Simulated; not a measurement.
# One shape, several levels: triplet BClF2

Aim: a comparison of 6 runs (U-revPBE/aug-cc-pVDZ, U-wB97X/aug-cc-pVDZ, UBHLYP/aug-cc-pVDZ, UCAM-B3LYP/aug-cc-pVDZ, UPBE-QIDH/aug-cc-pVDZ, UBCCD(T)/aug-cc-pVDZ) of triplet BClF2. 

The calculation is run with an electronic-structure code.

57 further runs of the same task are left out: 57 set aside as unsound or not needed.

## (1) The molecule

The species is BClF2 (4 atoms), meant as a triplet with charge 0. SMILES of the parent species: `FB(F)Cl`. The coordinates come from a PBE0-D4/def2-TZVP relaxation. That shape belongs to the parent species and isn't relaxed for this state.

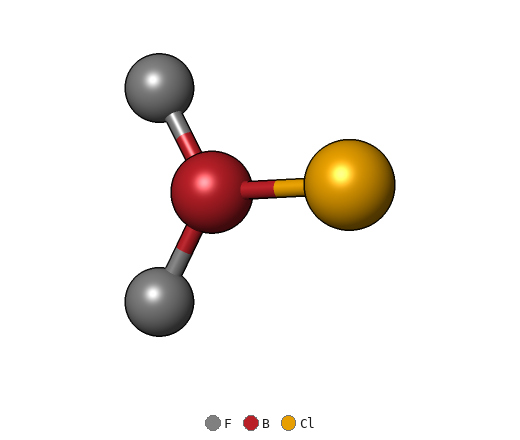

Viewed from a chosen angle; fluorine grey, boron red, chlorine amber.

## (2) The energy at U-revPBE/aug-cc-pVDZ (run 1)

Input file input.yaml:

```yaml
crystal:
  periodic: [false, false, false]
  atoms:
    - symbol: F
      position_ang: [-0.173700, -1.254300, -0.546300]
    - symbol: B
      position_ang: [-0.067100, -0.041300, -0.062000]
    - symbol: F
      position_ang: [-1.011600, 0.830100, -0.317700]
    - symbol: Cl
      position_ang: [1.307900, 0.405300, 0.905700]
basis:
  gaussian:
    orbitals: aug-cc-pVDZ
magnetization:
  spin_polarized: true
  initial_magnetization: 2
accuracy: high
output:
  orbitals: {seedname: orbitals}
hamiltonian:
  xc: {name: revPBE}
```

On the command line:

```bash
$ dft run input.yaml --threads 1 --pin off --max-ram 3480MiB --events-out events.jsonl --progress --plain --runs-dir runs
```

Log:

```text
Warning: RAYON_NUM_THREADS=1 ignored (pool sized by the plan → 1); use --threads N
Functional definition: revPBE
  name "revPBE"
  parameter kappa = 1.245
  parameter beta = 0.06672455060314922
  exchange = pbe_x(kappa = kappa, mu = beta*pi^2/3)
  correlation = pbe_c(beta = beta)
1877 factors; integrals over basis functions are off by at most 2.9e-9 eV
mean field evaluation 1: about -18619.9987 eV, gradient 3.6e1 eV
mean field evaluation 2: about -18576.6027 eV, gradient 1.1e2 eV
mean field evaluation 4: about -18625.3276 eV, gradient 1.0e1 eV
mean field evaluation 8: about -18625.7990 eV, gradient 5.2e-1 eV
mean field evaluation 16: about -18625.7998 eV, gradient 2.9e-4 eV
mean field evaluation 32: about -18624.4161 eV, gradient 9.8e0 eV
mean field evaluation 64: about -18625.2605 eV, gradient 6.1e0 eV
mean field evaluation 96: about -18624.6405 eV, gradient 3.4e0 eV
mean field -18625.79981616 eV, -684.4855182232 hartree, gradient 9.3e-8 eV, S^2 2.003631; 8 other end points of the search recorded, 0 dependent functions left out
reference -18625.79982295 eV, -684.4855184727 hartree; 21, 19 occupied and 75, 77 virtual orbitals, 1877 factors
Total energy: -18625.79982295 eV, -684.4855184727 hartree
```

Run time: 24 s. Hardware: 1 thread of Arm Neoverse V1, shared host; peak memory 0.31 GiB.

## (3) The energy at U-wB97X/aug-cc-pVDZ (run 2)

Input file in.yaml:

```yaml
crystal:
  periodic: [false, false, false]
  atoms:
    - {symbol: F, position_ang: [-0.173700, -1.254300, -0.546300]}
    - {symbol: B, position_ang: [-0.067100, -0.041300, -0.062000]}
    - {symbol: F, position_ang: [-1.011600, 0.830100, -0.317700]}
    - {symbol: Cl, position_ang: [1.307900, 0.405300, 0.905700]}
basis:
  gaussian: {orbitals: aug-cc-pVDZ}
magnetization: {spin_polarized: true, initial_magnetization: 2}
hamiltonian: {xc: {name: wB97X}}
accuracy: high
output: {orbitals: {seedname: orbitals}}
```

On the command line:

```bash
$ dft run in.yaml --threads 1 --pin off --max-ram 3480MiB --events-out events.jsonl --progress --plain --runs-dir runs
```

Log:

```text
Warning: RAYON_NUM_THREADS=1 ignored (pool sized by the plan → 1); use --threads N
Functional definition: wB97X
  name "wB97X"
  parameter omega = 0.3/bohr
  parameter cx = 0.157706
  parameter cx1 = 0.726479
  parameter cx2 = 1.04760
  parameter cx3 = -5.70635
  parameter cx4 = 13.2794
  parameter css1 = -4.33879
  parameter css2 = 18.2308
  parameter css3 = -31.7430
  parameter css4 = 17.2901
  parameter cos1 = 2.37031
  parameter cos2 = -11.3995
  parameter cos3 = 6.58405
  parameter cos4 = -3.78132
  exchange = spin_sum(e_x_unif_sr(omega)*poly(b97_u_x, 1 - cx, cx1, cx2, cx3, cx4)) + cx*exact_x_sr(omega)
      + exact_x_lr(omega)
  correlation = spin_sum(e_c_pw_same_spin*poly(b97_u_same, 1, css1, css2, css3, css4))
      + integral(e_c_pw_opposite_spin*poly(b97_u_opposite, 1, cos1, cos2, cos3, cos4))
1877 factors; integrals over basis functions are off by at most 2.9e-9 eV
413 factors; integrals over basis functions are off by at most 1.2e-9 eV
mean field evaluation 1: about -18624.3752 eV, gradient 3.1e1 eV
mean field evaluation 2: about -18621.3099 eV, gradient 4.5e1 eV
mean field evaluation 4: about -18627.9892 eV, gradient 7.1e-1 eV
mean field evaluation 8: about -18628.1132 eV, gradient 2.8e-1 eV
mean field evaluation 16: about -18628.1171 eV, gradient 3.4e-3 eV
mean field evaluation 32: about -18628.1171 eV, gradient 7.6e-7 eV
mean field -18628.11706833 eV, -684.5706756700 hartree, gradient 3.2e-8 eV, S^2 2.006559; 6 other end points of the search recorded, 0 dependent functions left out
reference -18628.11706664 eV, -684.5706756078 hartree; 21, 19 occupied and 75, 77 virtual orbitals, 1877 factors
Total energy: -18628.11706664 eV, -684.5706756078 hartree
```

It took 2.5 min on 1 thread of Arm Neoverse V1, shared host; peak memory 0.8 GiB.

Run 3 isn't shown in full; the table further down has it.

## (4) A single-point energy at UCAM-B3LYP/aug-cc-pVDZ (run 4)

Input file molecule.yaml:

```yaml
crystal:
  periodic: [false, false, false]
  atoms:
    - {symbol: F, position_ang: [-0.173700, -1.254300, -0.546300]}
    - {symbol: B, position_ang: [-0.067100, -0.041300, -0.062000]}
    - {symbol: F, position_ang: [-1.011600, 0.830100, -0.317700]}
    - {symbol: Cl, position_ang: [1.307900, 0.405300, 0.905700]}
basis:
  gaussian: {orbitals: aug-cc-pVDZ}
output: {orbitals: {seedname: orbitals}}
accuracy: high
magnetization: {spin_polarized: true, initial_magnetization: 2}
hamiltonian: {xc: {name: CAM-B3LYP}}
```

On the command line:

```bash
$ dft run molecule.yaml --threads 1 --pin off --max-ram 3480MiB --events-out events.jsonl --progress --plain --runs-dir runs
```

Log:

```text
Warning: RAYON_NUM_THREADS=1 ignored (pool sized by the plan → 1); use --threads N
Functional definition: CAM-B3LYP
  name "CAM-B3LYP"
  parameter alpha = 0.19
  parameter beta = 0.46
  parameter omega = 0.33/bohr
  parameter ac = 0.81
  exchange = (1 - alpha - beta)*b88_x + beta*b88_x_sr(omega) + alpha*exact_x + beta*exact_x_lr(omega)
  correlation = (1 - ac)*vwn5_c + ac*lyp_c
1877 factors; integrals over basis functions are off by at most 2.9e-9 eV
451 factors; integrals over basis functions are off by at most 1.6e-9 eV
mean field evaluation 1: about -18624.5712 eV, gradient 3.2e1 eV
mean field evaluation 2: about -18613.7111 eV, gradient 6.2e1 eV
mean field evaluation 4: about -18628.3759 eV, gradient 1.2e0 eV
mean field evaluation 8: about -18628.5152 eV, gradient 2.4e-1 eV
mean field evaluation 16: about -18628.5166 eV, gradient 1.8e-3 eV
mean field evaluation 32: about -18628.5166 eV, gradient 4.6e-5 eV
mean field evaluation 64: about -18628.3664 eV, gradient 2.0e0 eV
mean field -18628.51660890 eV, -684.5853585150 hartree, gradient 1.0e-7 eV, S^2 2.005377; 6 other end points of the search recorded, 0 dependent functions left out
reference -18628.51662752 eV, -684.5853591995 hartree; 21, 19 occupied and 75, 77 virtual orbitals, 1877 factors
Total energy: -18628.51662752 eV, -684.5853591995 hartree
```

Wall time 42 s (1 thread of Arm Neoverse V1, shared host); peak memory 0.49 GiB.

Run 5 isn't shown in full; the table further down has it.

## (5) The energy at UBCCD(T)/aug-cc-pVDZ (run 6)

Input file input.yaml:

```yaml
crystal:
  periodic: [false, false, false]
  atoms:
    - {symbol: F, position_ang: [-0.173700, -1.254300, -0.546300]}
    - {symbol: B, position_ang: [-0.067100, -0.041300, -0.062000]}
    - {symbol: F, position_ang: [-1.011600, 0.830100, -0.317700]}
    - {symbol: Cl, position_ang: [1.307900, 0.405300, 0.905700]}
basis:
  gaussian:
    orbitals: aug-cc-pVDZ
magnetization:
  spin_polarized: true
  initial_magnetization: 2
correlation:
  method: bccd_t
  frozen_orbitals: {B: 1, Cl: 5, F: 1}
accuracy: high
scf:
  omitted_lower_state_checks: [cluster_reference, increment]
```

On the command line:

```bash
$ dft run input.yaml --threads 1 --pin off --max-ram 3480MiB --events-out events.jsonl --progress --plain --runs-dir runs
```

Log:

```text
Warning: RAYON_NUM_THREADS=1 ignored (pool sized by the plan → 1); use --threads N
Functional definition: HF
  name "HF"
  exchange = exact_x
  correlation = 0
these checks for a lower state are left out or cut short: cluster_reference, increment
1877 factors; integrals over basis functions are off by at most 2.9e-9 eV
mean field evaluation 1: about -18579.9519 eV, gradient 2.7e1 eV
mean field evaluation 2: about -18580.0205 eV, gradient 2.7e1 eV
mean field evaluation 4: about -18583.6558 eV, gradient 2.9e0 eV
mean field evaluation 8: about -18583.8915 eV, gradient 3.3e-1 eV
mean field evaluation 16: about -18583.9031 eV, gradient 1.7e-2 eV
mean field evaluation 32: about -18584.3958 eV, gradient 1.7e-2 eV
mean field evaluation 64: about -18584.4606 eV, gradient 1.8e-1 eV
mean field evaluation 96: about -18584.3957 eV, gradient 6.0e-2 eV
mean field evaluation 128: about -18583.6241 eV, gradient 1.9e-1 eV
mean field evaluation 160: about -18583.7030 eV, gradient 1.3e0 eV
mean field evaluation 192: about -18583.9032 eV, gradient 3.8e-5 eV
mean field -18584.46125196 eV, -682.9663540091 hartree, gradient 2.3e-8 eV, S^2 2.015766; 11 other end points of the search recorded, 0 dependent functions left out
8 core orbitals not correlated: weight in the atoms' cores, before any rotation towards them, 1.000 or more for the frozen orbitals, at most 0.000 for the correlated occupied ones
reference -18584.46125196 eV, -682.9663540091 hartree; 13, 11 occupied and 75, 77 virtual orbitals, 1877 factors
second order -16.34883189 eV of doubles, -0.00000000 eV of singles
cycle   1  -16.54754100 eV  change   -2.0e-1 eV  update   9.8e-2
cycle   2  -16.89152036 eV  change   -3.4e-1 eV  update   3.4e-2
cycle   3  -16.99185768 eV  change   -1.0e-1 eV  update   2.1e-2
cycle   4  -16.98343682 eV  change    8.4e-3 eV  update   8.4e-3
cycle   5  -16.97700770 eV  change    6.4e-3 eV  update   5.7e-3
cycle   6  -16.97864777 eV  change   -1.6e-3 eV  update   2.5e-3
cycle   7  -16.97890503 eV  change   -2.6e-4 eV  update   1.4e-3
cycle   8  -16.97851966 eV  change    3.9e-4 eV  update   4.7e-4
cycle   9  -16.97846974 eV  change    5.0e-5 eV  update   2.1e-4
cycle  10  -16.97835461 eV  change    1.2e-4 eV  update   1.0e-4
cycle  11  -16.97831027 eV  change    4.4e-5 eV  update   5.2e-5
cycle  12  -16.97833010 eV  change   -2.0e-5 eV  update   2.3e-5
cycle  13  -16.97831745 eV  change    1.3e-5 eV  update   9.5e-6
cycle  14  -16.97832557 eV  change   -8.1e-6 eV  update   4.3e-6
cycle  15  -16.97832486 eV  change    7.1e-7 eV  update   1.8e-6
cycle  16  -16.97832473 eV  change    1.3e-7 eV  update   9.8e-7
cycle  17  -16.97832514 eV  change   -4.1e-7 eV  update   7.2e-7
cycle  18  -16.97832479 eV  change    3.4e-7 eV  update   5.9e-7
cycle  19  -16.97832488 eV  change   -8.9e-8 eV  update   5.0e-7
cycle  20  -16.97832493 eV  change   -4.5e-8 eV  update   4.1e-7
cycle  21  -16.97832497 eV  change   -4.8e-8 eV  update   3.2e-7
cycle  22  -16.97832502 eV  change   -4.4e-8 eV  update   2.3e-7
cycle  23  -16.97832492 eV  change    9.5e-8 eV  update   1.5e-7
cycle  24  -16.97832492 eV  change   -1.4e-9 eV  update   1.0e-7
cycle  25  -16.97832490 eV  change    2.1e-8 eV  update   7.2e-8
cycle  26  -16.97832491 eV  change   -5.4e-9 eV  update   5.6e-8
cycle  27  -16.97832491 eV  change   -1.2e-9 eV  update   4.5e-8
cycle  28  -16.97832490 eV  change    6.2e-9 eV  update   3.8e-8
cycle  29  -16.97832478 eV  change    1.2e-7 eV  update   8.6e-8
cycle  30  -16.97832477 eV  change    4.5e-9 eV  update   3.0e-8
cycle  31  -16.97832477 eV  change    8.8e-9 eV  update   1.8e-8
cycle  32  -16.97832476 eV  change    1.1e-9 eV  update   1.2e-8
cycle  33  -16.97832476 eV  change   9.9e-11 eV  update   6.1e-9
cycle  34  -16.97832476 eV  change  -4.2e-10 eV  update   3.3e-9
cycle  35  -16.97832477 eV  change  -3.8e-10 eV  update   1.9e-9
perturbative correction -0.48752004 eV, -0.0179160310 hartree
Total energy: -18601.92709676 eV, -683.6082119669 hartree
Checks for a lower state left out: cluster_reference, increment
```

It took 2.7 min on 1 thread of Arm Neoverse V1, shared host; peak memory 1.7 GiB.

## (6) All runs side by side

| run | level | frozen core orbitals | energy (Eh) | HOMO energy (eV) | ⟨S²⟩ | wall time |
| --- | --- | --- | --- | --- | --- | --- |
| 1 | U-revPBE/aug-cc-pVDZ | – | -684.485518 | -1.36 | 2.004 | 24 s |
| 2 | U-wB97X/aug-cc-pVDZ | – | -684.570676 | -4.48 | 2.007 | 2.5 min |
| 3 | UBHLYP/aug-cc-pVDZ | – | -684.547548 | -3.29 | 2.007 | 37 s |
| 4 | UCAM-B3LYP/aug-cc-pVDZ | – | -684.585359 | -3.62 | 2.005 | 42 s |
| 5 | UPBE-QIDH/aug-cc-pVDZ | 8 | -684.085149 | -4.41 | 2.011 | 46 s |
| 6 | UBCCD(T)/aug-cc-pVDZ | 8 | -683.608212 | – | 2.016 | 2.7 min |

## (7) What came out

| quantity | value |
| --- | --- |
| run 6: total energy | -683.60821 Eh |
| run 6: correlation energy (8 core orbitals frozen) | -641.9 mEh |
| run 6: (T) correction | -17.92 mEh |
| run 6: ⟨S²⟩ of the reference determinant | 2.016 |

Totals of different functionals can't be ranked against each other. All runs together took 7.6 min, the longest 2.7 min.
